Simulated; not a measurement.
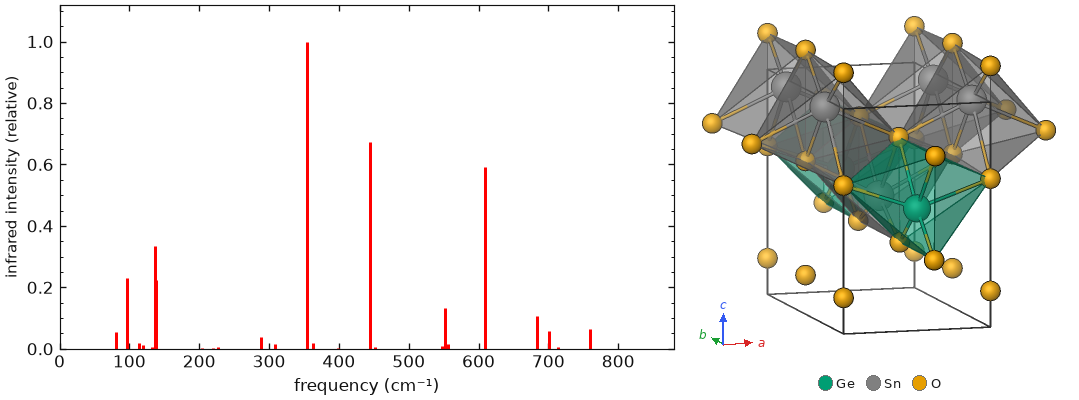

The figure shows the infrared spectrum of the zone-centre phonons for Sn₃GeO₈, space group Pmm2 (No. 25) (cell built by us, not taken from a database). The spectrum is scaled to its strongest line. These are zero-field (TO) frequencies; inactive modes don't show. The conventional cell is drawn beside the plot.

The given structure:
```xyz
12
Lattice="3.7554 0.0000 0.0000 0.0000 6.4799 0.0000 0.0000 0.0000 5.5778" Properties=species:S:1:pos:R:3 pbc="T T T"
Ge    1.8777    0.0000    3.0305
Sn    0.0000    4.8797   -0.1933
O     1.8777    5.0131    1.9649
O     0.0000    0.0000    0.8957
O     0.0000    0.0000    3.6799
O     1.8777    4.9294    4.5590
Sn    1.8777    3.2399    2.8544
Sn    0.0000    1.6002   -0.1933
O     1.8777    1.4667    1.9649
O     0.0000    3.2399    0.9695
O     0.0000    3.2399    3.7976
O     1.8777    1.5504    4.5590
```

Method: perturbation theory at the zone centre of a relaxed insulator, optical modes (intensities summed over a level), dielectric tensors and Born charges, a negative frequency is imaginary, spin-unpolarised plane waves. Level: PBEsol.

periodic directions 3; potentials PAW; wave cutoff 420 eV; k mesh 6×4×4.

Question: Which are the strongest infrared lines?

Answer: The strongest infrared line is at 353.8 cm⁻¹, followed by 444.3 (67 % of it), 609.8 (59 % of it) and 136.2 (34 % of it).

Note: empty bands loosely converged; field response not settled on the k mesh; reference bands not vouched for.

The computed values:

```json
{"frequency (cm⁻¹)": "81.5", "infrared ((debye/Å)²/amu)": "3.21"}
{"frequency (cm⁻¹)": "96.8", "infrared ((debye/Å)²/amu)": "13.5"}
{"frequency (cm⁻¹)": "107.7", "infrared ((debye/Å)²/amu)": "0"}
{"frequency (cm⁻¹)": "113.3", "infrared ((debye/Å)²/amu)": "1.1"}
{"frequency (cm⁻¹)": "119.1", "infrared ((debye/Å)²/amu)": "0.65"}
{"frequency (cm⁻¹)": "133.1", "infrared ((debye/Å)²/amu)": "0.269"}
{"frequency (cm⁻¹)": "136.2", "infrared ((debye/Å)²/amu)": "19.7"}
{"frequency (cm⁻¹)": "137.6", "infrared ((debye/Å)²/amu)": "13.3"}
{"frequency (cm⁻¹)": "203.4", "infrared ((debye/Å)²/amu)": "0.079"}
{"frequency (cm⁻¹)": "220.1", "infrared ((debye/Å)²/amu)": "0.169"}
{"frequency (cm⁻¹)": "221.4", "infrared ((debye/Å)²/amu)": "0.02"}
{"frequency (cm⁻¹)": "226.6", "infrared ((debye/Å)²/amu)": "0.265"}
{"frequency (cm⁻¹)": "259.4", "infrared ((debye/Å)²/amu)": "0"}
{"frequency (cm⁻¹)": "288.9", "infrared ((debye/Å)²/amu)": "2.21"}
{"frequency (cm⁻¹)": "308.0", "infrared ((debye/Å)²/amu)": "0.959"}
{"frequency (cm⁻¹)": "331.1", "infrared ((debye/Å)²/amu)": "0"}
{"frequency (cm⁻¹)": "353.8", "infrared ((debye/Å)²/amu)": "58.8"}
{"frequency (cm⁻¹)": "363.7", "infrared ((debye/Å)²/amu)": "1.07"}
{"frequency (cm⁻¹)": "398.6", "infrared ((debye/Å)²/amu)": "0.159"}
{"frequency (cm⁻¹)": "444.3", "infrared ((debye/Å)²/amu)": "39.6"}
{"frequency (cm⁻¹)": "444.6", "infrared ((debye/Å)²/amu)": "1.8"}
{"frequency (cm⁻¹)": "452.2", "infrared ((debye/Å)²/amu)": "0.296"}
{"frequency (cm⁻¹)": "543.5", "infrared ((debye/Å)²/amu)": "0.009"}
{"frequency (cm⁻¹)": "548.3", "infrared ((debye/Å)²/amu)": "0.488"}
{"frequency (cm⁻¹)": "552.4", "infrared ((debye/Å)²/amu)": "7.83"}
{"frequency (cm⁻¹)": "556.7", "infrared ((debye/Å)²/amu)": "0.849"}
{"frequency (cm⁻¹)": "606.3", "infrared ((debye/Å)²/amu)": "0.008"}
{"frequency (cm⁻¹)": "609.8", "infrared ((debye/Å)²/amu)": "34.8"}
{"frequency (cm⁻¹)": "656.8", "infrared ((debye/Å)²/amu)": "0"}
{"frequency (cm⁻¹)": "684.1", "infrared ((debye/Å)²/amu)": "6.33"}
{"frequency (cm⁻¹)": "700.9", "infrared ((debye/Å)²/amu)": "3.49"}
{"frequency (cm⁻¹)": "713.8", "infrared ((debye/Å)²/amu)": "0.438"}
{"frequency (cm⁻¹)": "759.1", "infrared ((debye/Å)²/amu)": "3.8"}
```

Cost: the PBEsol phonon run behind this took 3.2 min on one NVIDIA H100 GPU, with 2 threads of AMD EPYC 7R13 (Zen 3). The host was shared, and the program was a development build.
